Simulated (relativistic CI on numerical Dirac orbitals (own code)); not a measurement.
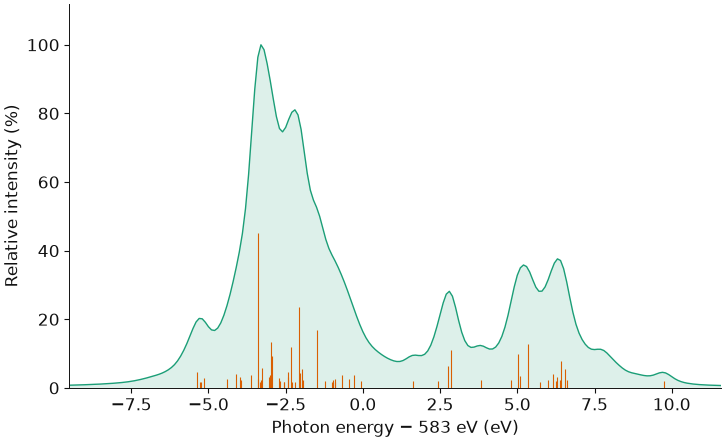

L₂,₃ X-ray absorption of Cr³⁺, [Ar] 3d³, in no crystal field (free ion). Sticks are the strongest transitions, on a scale of their own. Multiplet model: relativistic Dirac–Coulomb–Breit theory, one configuration a step, Slater integrals scaled by 0.7, 300 K, Voigt broadening (Lorentzian 0.6 eV, Gaussian 0.3 eV full widths), computed with a radial Dirac CI code.

Describe the spectrum.

The main maxima lie at 577.7 eV (20), 579.7 eV (100), 580.8 eV (81), 585.8 eV (28), 588.2 eV (36) and 589.3 eV (38), heights in % of the largest; the centroid is at 582.9 eV. The ground state has S = 1.50.

Limits of the model: free-ion energies, so absolute edge positions are off by a few eV from solids.
